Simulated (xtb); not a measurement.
# Run report: C3H10NSi, geometry relaxation (part 1 of 5)

The run: geometry relaxation of C3H10NSi, multiplicity 2, SMILES [CH2]C(C)N[SiH3]. Method and program: GFN-FF (xtb 6.7.1 later snapshot).

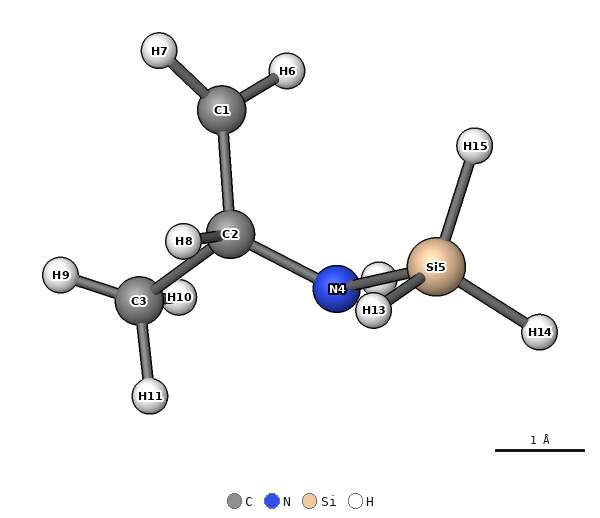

*The structure as given in the input (ball-and-stick view, seen at a tilt; atoms are numbered from 1 in the order of the input).*

Bond lengths as drawn: C–C 1.48 to 1.65 Å, C–H 0.94 to 1.12 Å, C–N 1.35 Å, H–N 1.02 Å, H–Si 1.32 to 1.46 Å and N–Si 1.79 Å.

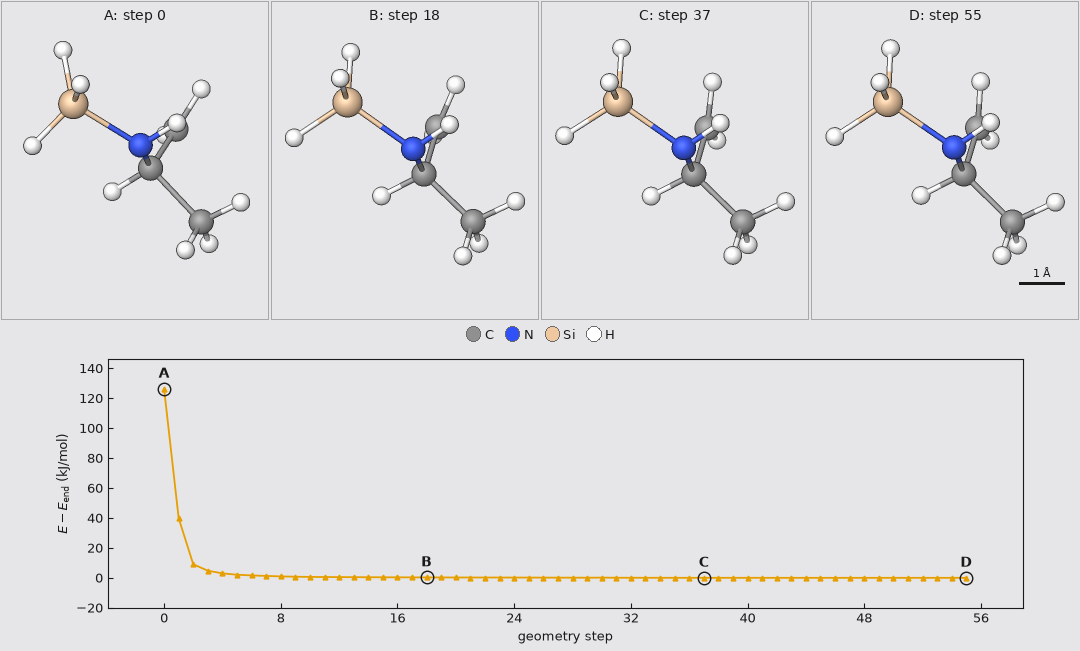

*Frames of the relaxation (ball-and-stick view, seen at an oblique angle) above the curves, on which the letters mark them (steps are counted from 0).*

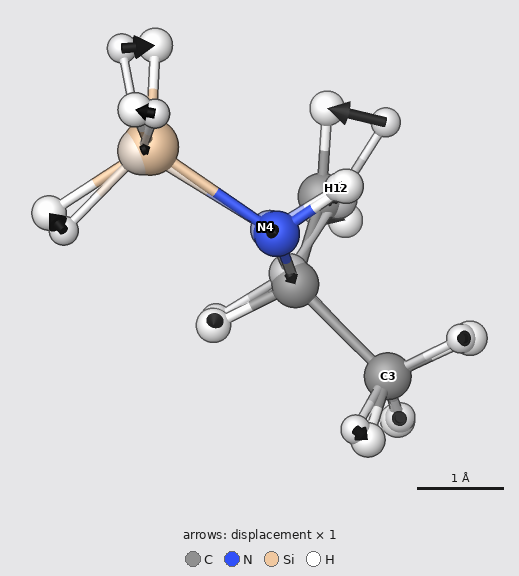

*Start (faint) and end (solid) with the displacements as black arrows, at true length (ball-and-stick view, seen at an oblique angle). The two geometries are laid on each other by the best rigid fit.*

Over 55 geometry steps the energy falls by 126.3 kJ/mol. H6 moves most after the best rigid fit: 0.71 Å. Largest moves by element: H 0.71 Å, C 0.20 Å, N 0.15 Å, Si 0.11 Å. Among the contacts that change: C3–H9 0.941 → 1.091 Å, Si5–H13 1.324 → 1.465 Å, C2–C3 1.650 → 1.527 Å, C2–N4 1.354 → 1.465 Å. Among the angles that change: C1–C2–C3 101.6° → 111.7°, H13–Si5–H14 117.2° → 107.6°, N4–Si5–H13 100.6° → 110.1°. (Atoms are counted from 1 in the order of the input.)

These pictures come from the run below.

The input (struc.xyz)
```
15
C3H10NSi
C      0.372120     1.221350     1.115280
C      0.506970     0.104980     0.149260
C      1.389570    -0.983500     1.019870
N     -0.606390    -0.490520    -0.340610
Si    -1.469350     0.258850    -1.714950
H     -0.524480     1.353380     1.715950
H      1.074480     2.013230     1.163500
H      1.219630     0.415050    -0.614370
H      2.229820    -0.703340     1.339020
H      0.761140    -1.336090     1.804000
H      1.433720    -1.876360     0.349820
H     -1.260210    -0.758220     0.396090
H     -0.528960     0.213730    -2.646530
H     -2.613710    -0.601640    -1.891840
H     -1.981500     1.617880    -1.525790
```

Run as:
```bash
xtb struc.xyz -u 1 --gff --opt extreme --parallel 1 > run.log 2> xtb.err
```

Output
```
* xtb version 6.7.1
   ID    Z sym.   atoms
    1    6 C      1-3
    2    7 N      4
    3   14 Si     5
    4    1 H      6-15

           -------------------------------------------------
          |                Calculation Setup                |
           -------------------------------------------------

          program call               : xtb struc.xyz -u 1 --gff --opt extreme --parallel 1
          coordinate file            : struc.xyz
          omp threads                :                     1

          ==================== Thresholds ====================
          CN  :   150.00000
          rep :   500.00000
          disp:  2500.00000
          HB1 :   250.00000
          HB2 :   450.00000

          Pauling EN used:
          Z : 1  EN :  2.20
          Z : 6  EN :  2.55
          Z : 7  EN :  3.04
          Z :14  EN :  1.90
          electric field strengths (au): 0.000

           -------------------------------------------------
          |           Force Field Initialization            |
           -------------------------------------------------

          distances ...
          ----------------------------------------
          generating topology and atomic info file ...
          pair mat ...
          computing topology distances matrix with Floyd-Warshall algo ...
          making topology EEQ charges ...
          #fragments for EEQ constrain: 1
          ----------------------------------------
          generating topology and atomic info file ...
          pair mat ...
          computing topology distances matrix with Floyd-Warshall algo ...
          making topology EEQ charges ...
          #fragments for EEQ constrain: 1
          rings ...
          # BATM   104
          # H in HB   6

  atom   neighbors  erfCN metchar sp-hybrid imet pi  qest     coordinates
    1  C       3    2.79   0.00         2    0    0  -0.063    0.703205    2.308017    2.107574
    2  C       4    3.52   0.00         3    0    0   0.030    0.958034    0.198383    0.282061
    3  C       4    3.48   0.00         3    0    0  -0.058    2.625907   -1.858546    1.927275
    4  N       3    2.79   0.00         3    0    0  -0.260   -1.145911   -0.926948   -0.643660
    5  Si      4    3.51   0.05         3    0    0   0.112   -2.776669    0.489156   -3.240786
    6  H       1    0.97   0.00         0    0    0   0.031   -0.991124    2.557518    3.242676
    7  H       1    0.98   0.00         0    0    0   0.031    2.030473    3.804453    2.198696
    8  H       1    0.97   0.00         0    0    0   0.021    2.304767    0.784331   -1.160991
    9  H       1    0.98   0.00         0    0    0   0.026    4.213749   -1.329120    2.530381
   10  H       1    0.98   0.00         0    0    0   0.026    1.438346   -2.524844    3.409066
   11  H       1    0.97   0.01         0    0    0   0.026    2.709338   -3.545807    0.661064
   12  H       1    0.98   0.00         0    0    0   0.102   -2.381452   -1.432828    0.748502
   13  H       1    0.98   0.00         0    0    0  -0.008   -0.999590    0.403891   -5.001217
   14  H       1    0.96   0.01         0    0    0  -0.008   -4.939196   -1.136935   -3.575059
   15  H       1    0.96   0.01         0    0    0  -0.008   -3.744492    3.057350   -2.883325

          #atoms :   15
          #bonds :   14
          #angl  :   24
          #tors  :   29
          #nmol  :   1
          #optfrag :   1
           -------------------------------------------------
          |                   G F N - F F                   |
          |          A general generic force-field          |
          |                  Version 1.0.3                  |
           -------------------------------------------------
          Number of HB bonds (bound hydrogen)     10
          Number of HB bonds (unbound hydrogen)   8
          Number of XB bonds                      0

 E+G (total)                   0 d,  0 h,  0 min,  0.000 sec
 distance/D3 list               ...        0 min,  0.000 sec (  0.850%)
 non bonded repulsion           ...        0 min,  0.000 sec (  6.492%)
 dCN                            ...        0 min,  0.000 sec (  8.022%)
 EEQ energy and q               ...        0 min,  0.000 sec ( 11.510%)
 D3                             ...        0 min,  0.000 sec (  9.198%)
 EEQ gradient                   ...        0 min,  0.000 sec (  2.255%)
 bonds                          ...        0 min,  0.000 sec (  6.692%)
 bend and torsion               ...        0 min,  0.000 sec ( 14.812%)
 bonded ATM                     ...        0 min,  0.000 sec (  5.188%)
 HB/XB (incl list setup)        ...        0 min,  0.000 sec ( 28.935%)

         :::::::::::::::::::::::::::::::::::::::::::::::::::::
         ::                     SUMMARY                     ::
         :::::::::::::::::::::::::::::::::::::::::::::::::::::
         :: total energy              -1.941892312561 Eh    ::
         :: gradient norm              0.274489339423 Eh/a0 ::
         ::.................................................::
         :: bond energy               -2.085076677967 Eh    ::
         :: angle energy               0.033869938675 Eh    ::
         :: torsion energy             0.004020914904 Eh    ::
         :: repulsion energy           0.131833003504 Eh    ::
         :: electrostat energy        -0.018657727982 Eh    ::
         :: dispersion energy         -0.007630153906 Eh    ::
         :: HB energy                 -0.000000012449 Eh    ::
         :: XB energy                  0.000000000000 Eh    ::
         :: bonded atm energy         -0.000251597339 Eh    ::
         :: external energy            0.000000000000 Eh    ::
         :: add. restraining           0.000000000000 Eh    ::
         :: total charge               0.000000000000 e     ::
         :::::::::::::::::::::::::::::::::::::::::::::::::::::

      -----------------------------------------------------------
     |                   =====================                   |
     |                        A N C O P T                        |
     |                   =====================                   |
     |               Approximate Normal Coordinate               |
     |                Rational Function Optimizer                |
      -----------------------------------------------------------

          ...................................................
          :                      SETUP                      :
          :.................................................:
          :   optimization level           extreme          :
          :   max. optcycles                   300          :
          :   ANC micro-cycles                  20          :
          :   degrees of freedom                39          :
          :.................................................:
          :   RF solver                   davidson          :
          :   write xtbopt.log                true          :
          :   linear?                        false          :
          :   energy convergence         0.5000000E-07 Eh   :
          :   grad. convergence          0.5000000E-04 Eh/α :
          :   maximum RF displ.          1.0000000          :
          :   Hlow (freq-cutoff)         0.1000000E-01      :
          :   Hmax (freq-cutoff)         5.0000000          :
          :   S6 in model hess.         20.0000000          :
          ...................................................

generating ANC from exact Hessian ...
Using GFN-FF Lindh-Hessian
 Shifting diagonal of input Hessian by    9.5495000464573248E-003
 Lowest  eigenvalues of input Hessian
    0.000000    0.000000    0.000000    0.000000    0.000000    0.000000
    0.010000    0.013657    0.016224    0.021984    0.023826    0.028636
    0.042191    0.047091    0.060080    0.062149    0.077874    0.087462
 Highest eigenvalues
    1.508565    1.550078    1.647693    1.921648    1.989876    2.289452

........................................................................
.............................. CYCLE    1 ..............................
........................................................................
     iter. time                 ...        0 min,  0.000 sec
 * total energy  :    -1.9418923 Eh     change        0.0000000E+00 Eh
   gradient norm :     0.2744893 Eh/α   predicted     0.0000000E+00 (   0.00%)
   displ. norm   :     0.2292140 α      lambda       -0.4687392E-01
   maximum displ.:     0.0962977 α      in ANC's #26, #37, #9, ...

........................................................................
.............................. CYCLE    2 ..............................
........................................................................
     iter. time                 ...        0 min,  0.000 sec
 * total energy  :    -1.9748328 Eh     change       -0.3294051E-01 Eh
   gradient norm :     0.1215637 Eh/α   predicted    -0.2466831E-01 ( -25.11%)
   displ. norm   :     0.2435574 α      lambda       -0.1904863E-01
   maximum displ.:     0.0885391 α      in ANC's #9, #16, #39, ...

........................................................................
.............................. CYCLE    3 ..............................
........................................................................
     iter. time                 ...        0 min,  0.000 sec
 * total energy  :    -1.9865512 Eh     change       -0.1171835E-01 Eh
   gradient norm :     0.0321365 Eh/α   predicted    -0.1008930E-01 ( -13.90%)
   displ. norm   :     0.1930523 α      lambda       -0.2479032E-02
   maximum displ.:     0.1073892 α      in ANC's #5, #9, #2, ...

........................................................................
.............................. CYCLE    4 ..............................
........................................................................
     iter. time                 ...        0 min,  0.000 sec
 * total energy  :    -1.9881933 Eh     change       -0.1642153E-02 Eh
   gradient norm :     0.0155535 Eh/α   predicted    -0.1285712E-02 ( -21.71%)
   displ. norm   :     0.1865588 α      lambda       -0.9633820E-03
   maximum displ.:     0.1076016 α      in ANC's #5, #9, #2, ...

........................................................................
.............................. CYCLE    5 ..............................
........................................................................
     iter. time                 ...        0 min,  0.000 sec
 * total energy  :    -1.9888656 Eh     change       -0.6723175E-03 Eh
   gradient norm :     0.0117533 Eh/α   predicted    -0.4984559E-03 ( -25.86%)
   displ. norm   :     0.1666956 α      lambda       -0.5188836E-03
   maximum displ.:     0.0885611 α      in ANC's #2, #5, #9, ...

........................................................................
.............................. CYCLE    6 ..............................
........................................................................
     iter. time                 ...        0 min,  0.000 sec
 * total energy  :    -1.9892161 Eh     change       -0.3504175E-03 Eh
   gradient norm :     0.0076066 Eh/α   predicted    -0.2666508E-03 ( -23.90%)
   displ. norm   :     0.1215229 α      lambda       -0.2380596E-03
   maximum displ.:     0.0799116 α      in ANC's #2, #5, #4, ...

........................................................................
.............................. CYCLE    7 ..............................
........................................................................
     iter. time                 ...        0 min,  0.000 sec
 * total energy  :    -1.9893866 Eh     change       -0.1705166E-03 Eh
   gradient norm :     0.0050154 Eh/α   predicted    -0.1207888E-03 ( -29.16%)
   displ. norm   :     0.1334064 α      lambda       -0.1831743E-03
   maximum displ.:     0.1018855 α      in ANC's #2, #4, #5, ...

........................................................................
.............................. CYCLE    8 ..............................
........................................................................
     iter. time                 ...        0 min,  0.000 sec
 * total energy  :    -1.9895204 Eh     change       -0.1338414E-03 Eh
   gradient norm :     0.0048992 Eh/α   predicted    -0.9321657E-04 ( -30.35%)
   displ. norm   :     0.1640298 α      lambda       -0.1622752E-03
   maximum displ.:     0.1361991 α      in ANC's #2, #4, #15, ...

........................................................................
.............................. CYCLE    9 ..............................
........................................................................
     iter. time                 ...        0 min,  0.000 sec
 * total energy  :    -1.9896381 Eh     change       -0.1176966E-03 Eh
   gradient norm :     0.0051011 Eh/α   predicted    -0.8331955E-04 ( -29.21%)
   displ. norm   :     0.1707903 α      lambda       -0.1253830E-03
   maximum displ.:     0.1499326 α      in ANC's #2, #3, #15, ...
```

The xtb run behind this (15 atoms in its input) needed 0.03 s of wall time on one thread of Arm Neoverse V1. The host was shared with other jobs, which can slow a run.
